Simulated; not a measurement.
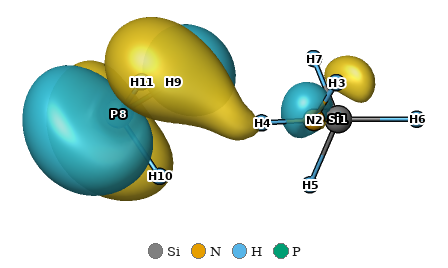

*H$_{5}$NSi···PH$_{3}$. The LUMO at ±0.1 Å⁻³ᐟ² (yellow and cyan are the two phases), seen from one side.*

Theory: RKS PBE-D4/6-31G*.

```json
{"atom": "Si", "x (Å)": "-0.3036", "y (Å)": "0.3208", "z (Å)": "0.0521"}
{"atom": "N", "x (Å)": "0.0753", "y (Å)": "0.4466", "z (Å)": "1.7545"}
{"atom": "H", "x (Å)": "-0.7078", "y (Å)": "0.6103", "z (Å)": "2.3902"}
{"atom": "H", "x (Å)": "0.6838", "y (Å)": "-0.2760", "z (Å)": "2.1451"}
{"atom": "H", "x (Å)": "0.9886", "y (Å)": "0.3285", "z (Å)": "-0.7095"}
{"atom": "H", "x (Å)": "-1.1233", "y (Å)": "1.5246", "z (Å)": "-0.3057"}
{"atom": "H", "x (Å)": "-1.0759", "y (Å)": "-0.8937", "z (Å)": "-0.4143"}
{"atom": "P", "x (Å)": "1.9123", "y (Å)": "-3.0803", "z (Å)": "1.0987"}
{"atom": "H", "x (Å)": "0.7702", "y (Å)": "-2.7740", "z (Å)": "0.2839"}
{"atom": "H", "x (Å)": "2.4869", "y (Å)": "-1.7780", "z (Å)": "0.9032"}
{"atom": "H", "x (Å)": "1.2383", "y (Å)": "-2.6801", "z (Å)": "2.3049"}
```

> Describe this orbital and give its energy.

Its weight (Hirshfeld) is mainly on P8 (about 55 %), H11 (about 15 %) and H9 (about 10 %). Its energy is −0.21 eV.

Run time: the PBE-D4/6-31G* relaxation behind this (11 atoms in its input) took 28 s (wall time) on one thread of Intel Xeon 6975P-C (Granite Rapids), with a peak memory of 0.15 GiB. Launch command: `dft run input.yaml --threads 1 --pin off --max-ram 2048MiB --backend cpu --events-out ev --progress --plain --runs-dir out`. The host was shared, and the program was a development build.
